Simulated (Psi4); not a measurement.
## Property calculation of C$_{4}$H$_{6}$CrS$_{4}$ (charge +1) (part 2 of 2)

The same run, continued: C$_{4}$H$_{6}$CrS$_{4}$, charge +1, multiplicity 4, SMILES CC1[S][Cr+]2([S]C(C)=[S]->2)<-[S]=1; HF/def2-SVP, UHF, ZORA, C-PCM solvent ethanol (Psi4 1.11). The geometry comes from this level: GFN2-xTB.

Geometry of the input (Å):
```
Cr 0.0027  0.9946  -0.1559
S  -1.5228  -0.4563  -1.1077
C  -2.6507  0.1620  0.0095
C  -4.0527  -0.2807  0.0474
S  -2.0105  1.3263  1.0423
H  -4.5407  0.0559  0.9598
H  -4.1149  -1.3661  -0.0387
H  -4.5973  0.1300  -0.8075
S  1.5491  -0.0069  1.2340
C  2.6567  0.1535  -0.0524
C  4.0523  -0.3001  0.0428
S  1.9969  0.8660  -1.4254
H  4.5902  -0.0979  -0.8806
H  4.0830  -1.3712  0.2559
H  4.5586  0.1908  0.8766
```

### What the program printed, continued
```
 L = 1.  Multiply by 2.5417464519 to convert [e a0] to [Debye]
 Dipole X            :          0.0240498           -0.0343281           -0.0102782
 Dipole Y            :          7.9504112           -6.8312086            1.1192026
 Dipole Z            :         -1.2669300            1.0482689           -0.2186611
 Magnitude           :                                                    1.1404090

 ------------------------------------------------------------------------------------

	total time  =        106 seconds =       1.77 minutes

Properties will be evaluated at   0.000000,   0.000000,   0.000000 [a0]

Properties computed using the HF density matrix

 Multipole Moments:

 ------------------------------------------------------------------------------------
     Multipole            Electronic (a.u.)      Nuclear  (a.u.)        Total (a.u.)
 ------------------------------------------------------------------------------------

 L = 1.  Multiply by 2.5417464519 to convert [e a0] to [Debye]
 Dipole X            :          0.0240498           -0.0343281           -0.0102782
 Dipole Y            :          7.9504112           -6.8312086            1.1192026
 Dipole Z            :         -1.2669300            1.0482689           -0.2186611
 Magnitude           :                                                    1.1404090

 L = 2.  Multiply by 1.3450342976 to convert [e a0^2] to [Debye ang]
 Quadrupole XX       :      -2192.0966768         2152.4775313          -39.6191455
 Quadrupole XY       :         18.2897704          -18.2418570            0.0479134
 Quadrupole XZ       :         80.8778640          -78.8330146            2.0448493
 Quadrupole YY       :       -254.1603096          190.4905454          -63.6697642
 Quadrupole YZ       :        -34.1786628           32.8124307           -1.3662321
 Quadrupole ZZ       :       -418.6167368          347.3065778          -71.3101591
 Traceless XX        :      -1237.1387691         1255.7193131           18.5805441
 Traceless YY        :        700.7975981         -706.2676727           -5.4700746
 Traceless ZZ        :        536.3411709         -549.4516404          -13.1104695

 ------------------------------------------------------------------------------------
  Mulliken Charges: (a.u.)
   Center  Symbol    Alpha    Beta     Spin     Total
       1    CR    13.18700  9.71018  3.47682  1.10282
       2     S     8.01130  8.16322 -0.15192 -0.17451
       3     C     3.03057  2.98962  0.04096 -0.02019
       4     C     2.97899  2.98149 -0.00250  0.03952
       5     S     8.03005  8.15539 -0.12533 -0.18544
       6     H     0.45955  0.46020 -0.00065  0.08025
       7     H     0.45204  0.45204  0.00000  0.09593
       8     H     0.44456  0.44303  0.00153  0.11241
       9     S     8.01350  8.16377 -0.15027 -0.17728
      10     C     3.03065  2.98866  0.04199 -0.01931
      11     C     2.97890  2.98154 -0.00264  0.03956
      12     S     8.02644  8.15546 -0.12902 -0.18190
      13     H     0.46053  0.46119 -0.00066  0.07828
      14     H     0.44752  0.44694  0.00057  0.10554
      15     H     0.44840  0.44727  0.00114  0.10433

   Total alpha = 60.00000, Total beta = 57.00000, Total charge =  1.00000

  Wiberg Bond Indices using Orthogonal Lowdin Orbitals:

  Total Bond Index:
  Irrep: 1 Size: 15 x 15

                 1                   2                   3                   4                   5

    1     0.00000000000000     0.94435675294070     0.12631711329043     0.01612768355701     0.82721181006248
    2     0.94435675294070     0.00000000000000     1.49364860017554     0.06169175987218     0.19359453021153
    3     0.12631711329043     1.49364860017554     0.00000000000000     1.13855240399926     1.58827140713086
    4     0.01612768355701     0.06169175987218     1.13855240399926     0.00000000000000     0.06455832491581
    5     0.82721181006248     0.19359453021153     1.58827140713086     0.06455832491581     0.00000000000000
    6     0.00259976384428     0.01321623070561     0.04779342518868     0.94957930605187     0.01346548611885
    7     0.00267136954744     0.01132727558562     0.05194238994711     0.93841425938028     0.01546632101184
    8     0.00265985543108     0.01106484618661     0.05601222718694     0.92729670267447     0.01564849967687
    9     0.94778535420404     0.00762629622252     0.00150411404994     0.00020394053606     0.01367354391939
   10     0.12613638554768     0.00156696457705     0.00042093407137     0.00005602643475     0.00147790534967
   11     0.01617134953923     0.00021236056498     0.00005352523018     0.00001993315600     0.00051606184990
   12     0.82571785823589     0.01442021022127     0.00152173323977     0.00052470185098     0.02926777809584
   13     0.00256497507386     0.00003109297846     0.00001901022579     0.00000417597198     0.00017578125202
   14     0.00276051168268     0.00003993962220     0.00001469571219     0.00000255687903     0.00005653307209
   15     0.00257941272615     0.00003916382886     0.00001122101023     0.00000173608763     0.00003306725639

                 6                   7                   8                   9                  10

    1     0.00259976384428     0.00267136954744     0.00265985543108     0.94778535420404     0.12613638554768
    2     0.01321623070561     0.01132727558562     0.01106484618661     0.00762629622252     0.00156696457705
    3     0.04779342518868     0.05194238994711     0.05601222718694     0.00150411404994     0.00042093407137
    4     0.94957930605187     0.93841425938028     0.92729670267447     0.00020394053606     0.00005602643475
    5     0.01346548611885     0.01546632101184     0.01564849967687     0.01367354391939     0.00147790534967
    6     0.00000000000000     0.03059059548305     0.03230797511818     0.00002979545958     0.00002204496308
    7     0.03059059548305     0.00000000000000     0.03432205325250     0.00003606005238     0.00001264587657
    8     0.03230797511818     0.03432205325250     0.00000000000000     0.00004465779613     0.00001143792649
    9     0.00002979545958     0.00003606005238     0.00004465779613     0.00000000000000     1.48817255929154
   10     0.00002204496308     0.00001264587657     0.00001143792649     1.48817255929154     0.00000000000000
   11     0.00000415733911     0.00000241196702     0.00000184910117     0.06173842115443     1.13879309239369
   12     0.00016159075601     0.00007233274880     0.00003299054809     0.19321186737811     1.59370029919549
   13     0.00000103045282     0.00000119159779     0.00000056034028     0.01303965256929     0.04725248610662
   14     0.00000139086200     0.00000019692758     0.00000018151028     0.01096452676868     0.05468330217423
   15     0.00000066732909     0.00000016618929     0.00000052734788     0.01056279093593     0.05377743817651

                11                  12                  13                  14                  15

    1     0.01617134953923     0.82571785823589     0.00256497507386     0.00276051168268     0.00257941272615
    2     0.00021236056498     0.01442021022127     0.00003109297846     0.00003993962220     0.00003916382886
    3     0.00005352523018     0.00152173323977     0.00001901022579     0.00001469571219     0.00001122101023
    4     0.00001993315600     0.00052470185098     0.00000417597198     0.00000255687903     0.00000173608763
    5     0.00051606184990     0.02926777809584     0.00017578125202     0.00005653307209     0.00003306725639
    6     0.00000415733911     0.00016159075601     0.00000103045282     0.00000139086200     0.00000066732909
    7     0.00000241196702     0.00007233274880     0.00000119159779     0.00000019692758     0.00000016618929
    8     0.00000184910117     0.00003299054809     0.00000056034028     0.00000018151028     0.00000052734788
    9     0.06173842115443     0.19321186737811     0.01303965256929     0.01096452676868     0.01056279093593
   10     1.13879309239369     1.59370029919549     0.04725248610662     0.05468330217423     0.05377743817651
   11     0.00000000000000     0.06442741430025     0.95099347633352     0.93133326964657     0.93280772444681
   12     0.06442741430025     0.00000000000000     0.01359465435715     0.01610807520078     0.01613899218532
   13     0.95099347633352     0.01359465435715     0.00000000000000     0.03129383612930     0.03128754182285
   14     0.93133326964657     0.01610807520078     0.03129383612930     0.00000000000000     0.03462895761498
   15     0.93280772444681     0.01613899218532     0.03128754182285     0.03462895761498     0.00000000000000

  Alpha Contribution:
  Irrep: 1 Size: 15 x 15

                 1                   2                   3                   4                   5

    1     0.00000000000000     0.50307206673742     0.06255617750790     0.00859608208437     0.43271917850699
    2     0.50307206673742     0.00000000000000     0.74890141794711     0.02996865832746     0.10191964611890
    3     0.06255617750790     0.74890141794711     0.00000000000000     0.56936126745183     0.79741976214494
    4     0.00859608208437     0.02996865832746     0.56936126745183     0.00000000000000     0.03187377039029
    5     0.43271917850699     0.10191964611890     0.79741976214494     0.03187377039029     0.00000000000000
    6     0.00144786467269     0.00646981566497     0.02397115648021     0.47467965273389     0.00644491528605
    7     0.00141467049620     0.00554613222066     0.02587641746225     0.46923525828578     0.00778723292182
    8     0.00129923174071     0.00551086333390     0.02769587443426     0.46400902870192     0.00801345552360
    9     0.50453829439383     0.00432384488380     0.00070080452087     0.00010968955272     0.00968306941137
   10     0.06240137594097     0.00073494577780     0.00016619755758     0.00002221729316     0.00086895152535
   11     0.00862449215812     0.00011385697452     0.00002173621983     0.00001055596600     0.00035274810585
   12     0.43258495744373     0.01016691588916     0.00087883454500     0.00035118812662     0.02282184233467
   13     0.00143445335242     0.00001970962760     0.00000913974318     0.00000260374933     0.00012896510414
   14     0.00141412787413     0.00001455498342     0.00000593105414     0.00000098408846     0.00004454415827
   15     0.00129537694367     0.00001674742063     0.00000481653069     0.00000069030535     0.00002114317157

                 6                   7                   8                   9                  10

    1     0.00144786467269     0.00141467049620     0.00129923174071     0.50453829439383     0.06240137594097
    2     0.00646981566497     0.00554613222066     0.00551086333390     0.00432384488380     0.00073494577780
    3     0.02397115648021     0.02587641746225     0.02769587443426     0.00070080452087     0.00016619755758
    4     0.47467965273389     0.46923525828578     0.46400902870192     0.00010968955272     0.00002221729316
    5     0.00644491528605     0.00778723292182     0.00801345552360     0.00968306941137     0.00086895152535
    6     0.00000000000000     0.01526874987155     0.01615292664592     0.00001865240827     0.00000999150474
    7     0.01526874987155     0.00000000000000     0.01714949123630     0.00001450561938     0.00000545407471
    8     0.01615292664592     0.01714949123630     0.00000000000000     0.00001699907452     0.00000472862562
    9     0.00001865240827     0.00001450561938     0.00001699907452     0.00000000000000     0.74594237603116
   10     0.00000999150474     0.00000545407471     0.00000472862562     0.74594237603116     0.00000000000000
   11     0.00000252827328     0.00000104748526     0.00000066362691     0.02999714991237     0.56954491917009
   12     0.00011781711726     0.00005738954072     0.00001957853280     0.10173187883851     0.80065639328161
   13     0.00000070116078     0.00000056623698     0.00000025783188     0.00638777995530     0.02372637542347
   14     0.00000059949634     0.00000007286310     0.00000006457657     0.00548431364689     0.02710891079028
   15     0.00000033620478     0.00000006307838     0.00000029230675     0.00512514941659     0.02665476800921

                11                  12                  13                  14                  15

    1     0.00862449215812     0.43258495744373     0.00143445335242     0.00141412787413     0.00129537694367
    2     0.00011385697452     0.01016691588916     0.00001970962760     0.00001455498342     0.00001674742063
    3     0.00002173621983     0.00087883454500     0.00000913974318     0.00000593105414     0.00000481653069
    4     0.00001055596600     0.00035118812662     0.00000260374933     0.00000098408846     0.00000069030535
    5     0.00035274810585     0.02282184233467     0.00012896510414     0.00004454415827     0.00002114317157
    6     0.00000252827328     0.00011781711726     0.00000070116078     0.00000059949634     0.00000033620478
    7     0.00000104748526     0.00005738954072     0.00000056623698     0.00000007286310     0.00000006307838
    8     0.00000066362691     0.00001957853280     0.00000025783188     0.00000006457657     0.00000029230675
    9     0.02999714991237     0.10173187883851     0.00638777995530     0.00548431364689     0.00512514941659
   10     0.56954491917009     0.80065639328161     0.02372637542347     0.02710891079028     0.02665476800921
   11     0.00000000000000     0.03182263067827     0.47535140799891     0.46582008067057     0.46665299278179
   12     0.03182263067827     0.00000000000000     0.00643236975854     0.00821030335824     0.00827468631935
   13     0.47535140799891     0.00643236975854     0.00000000000000     0.01562412328778     0.01563749800262
   14     0.46582008067057     0.00821030335824     0.01562412328778     0.00000000000000     0.01729223070844
   15     0.46665299278179     0.00827468631935     0.01563749800262     0.01729223070844     0.00000000000000

  Beta Contribution:
  Irrep: 1 Size: 15 x 15

                 1                   2                   3                   4                   5

    1     0.00000000000000     0.44128468620329     0.06376093578253     0.00753160147264     0.39449263155549
    2     0.44128468620329     0.00000000000000     0.74474718222843     0.03172310154472     0.09167488409262
    3     0.06376093578253     0.74474718222843     0.00000000000000     0.56919113654743     0.79085164498592
    4     0.00753160147264     0.03172310154472     0.56919113654743     0.00000000000000     0.03268455452552
    5     0.39449263155549     0.09167488409262     0.79085164498592     0.03268455452552     0.00000000000000
    6     0.00115189917159     0.00674641504063     0.02382226870848     0.47489965331799     0.00702057083280
    7     0.00125669905124     0.00578114336496     0.02606597248485     0.46917900109450     0.00767908809002
    8     0.00136062369037     0.00555398285272     0.02831635275268     0.46328767397255     0.00763504415327
    9     0.44324705981021     0.00330245133873     0.00080330952907     0.00009425098335     0.00399047450801
   10     0.06373500960671     0.00083201879925     0.00025473651379     0.00003380914159     0.00060895382432
   11     0.00754685738111     0.00009850359046     0.00003178901035     0.00000937719000     0.00016331374405
   12     0.39313290079216     0.00425329433211     0.00064289869477     0.00017351372436     0.00644593576118
   13     0.00113052172144     0.00001138335085     0.00000987048260     0.00000157222265     0.00004681614788
   14     0.00134638380856     0.00002538463878     0.00000876465806     0.00000157279057     0.00001198891383
   15     0.00128403578248     0.00002241640823     0.00000640447954     0.00000104578229     0.00001192408482

                 6                   7                   8                   9                  10

    1     0.00115189917159     0.00125669905124     0.00136062369037     0.44324705981021     0.06373500960671
    2     0.00674641504063     0.00578114336496     0.00555398285272     0.00330245133873     0.00083201879925
    3     0.02382226870848     0.02606597248485     0.02831635275268     0.00080330952907     0.00025473651379
    4     0.47489965331799     0.46917900109450     0.46328767397255     0.00009425098335     0.00003380914159
    5     0.00702057083280     0.00767908809002     0.00763504415327     0.00399047450801     0.00060895382432
    6     0.00000000000000     0.01532184561150     0.01615504847226     0.00001114305131     0.00001205345833
    7     0.01532184561150     0.00000000000000     0.01717256201619     0.00002155443300     0.00000719180186
    8     0.01615504847226     0.01717256201619     0.00000000000000     0.00002765872161     0.00000670930088
    9     0.00001114305131     0.00002155443300     0.00002765872161     0.00000000000000     0.74223018326038
   10     0.00001205345833     0.00000719180186     0.00000670930088     0.74223018326038     0.00000000000000
   11     0.00000162906583     0.00000136448176     0.00000118547426     0.03174127124206     0.56924817322359
   12     0.00004377363874     0.00001494320808     0.00001341201530     0.09147998853960     0.79304390591387
   13     0.00000032929204     0.00000062536081     0.00000030250840     0.00665187261398     0.02352611068315
   14     0.00000079136566     0.00000012406447     0.00000011693371     0.00548021312179     0.02757439138395
   15     0.00000033112431     0.00000010311091     0.00000023504113     0.00543764151935     0.02712267016729

                11                  12                  13                  14                  15

    1     0.00754685738111     0.39313290079216     0.00113052172144     0.00134638380856     0.00128403578248
    2     0.00009850359046     0.00425329433211     0.00001138335085     0.00002538463878     0.00002241640823
    3     0.00003178901035     0.00064289869477     0.00000987048260     0.00000876465806     0.00000640447954
    4     0.00000937719000     0.00017351372436     0.00000157222265     0.00000157279057     0.00000104578229
    5     0.00016331374405     0.00644593576118     0.00004681614788     0.00001198891383     0.00001192408482
    6     0.00000162906583     0.00004377363874     0.00000032929204     0.00000079136566     0.00000033112431
    7     0.00000136448176     0.00001494320808     0.00000062536081     0.00000012406447     0.00000010311091
    8     0.00000118547426     0.00001341201530     0.00000030250840     0.00000011693371     0.00000023504113
    9     0.03174127124206     0.09147998853960     0.00665187261398     0.00548021312179     0.00543764151935
   10     0.56924817322359     0.79304390591387     0.02352611068315     0.02757439138395     0.02712267016729
   11     0.00000000000000     0.03260478362199     0.47564206833461     0.46551318897600     0.46615473166502
   12     0.03260478362199     0.00000000000000     0.00716228459861     0.00789777184253     0.00786430586597
   13     0.47564206833461     0.00716228459861     0.00000000000000     0.01566971284153     0.01565004382023
   14     0.46551318897600     0.00789777184253     0.01566971284153     0.00000000000000     0.01733672690654
   15     0.46615473166502     0.00786430586597     0.01565004382023     0.01733672690654     0.00000000000000

  Atomic Valences:

 #  #
 Irrep: 1
      1:    3.845660195682953
      2:    2.752836023693118
      3:    4.506082800458299
      4:    4.097033511367322
      5:    2.763417049923528
      6:    1.089773459672207
      7:    1.084859269567263
      8:    1.079404364096985
      9:    2.748593580338037
     10:    4.506083522084723
     11:    4.097075047022864
     12:    2.768900498313751
     13:    1.090259465211722
     14:    1.081887973802611
     15:    1.081869406957919
```

### Standard output
```
total energy -2803.46746472 hartree = -76286.23532 eV
```

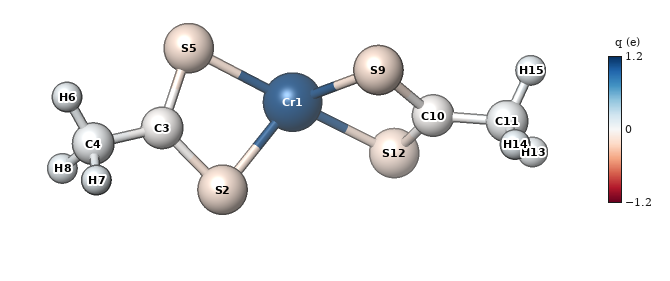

**Figure 1.** Mulliken charges, as the colour of each atom (ball-and-stick view, seen at a tilt; atoms are numbered from 1 in the order of the input). By element: Cr +1.10, S −0.19 to −0.17, C −0.02 to +0.04 and H +0.08 to +0.11 e.

### Summary

| quantity | value |
| --- | --- |
| outcome | converged |
| total energy | −2803.467465 hartree |
| solvation energy | −0.174498 hartree |
| basis functions | 189 |
| ⟨S²⟩ | 3.861 |
| wall time | 1.8 min |
| peak memory | 1 GiB |

### Notes

Also noted for this run: spin contaminated.

Hardware used: one thread of Intel Xeon Platinum 8488C (Sapphire Rapids). The host was shared with other jobs.
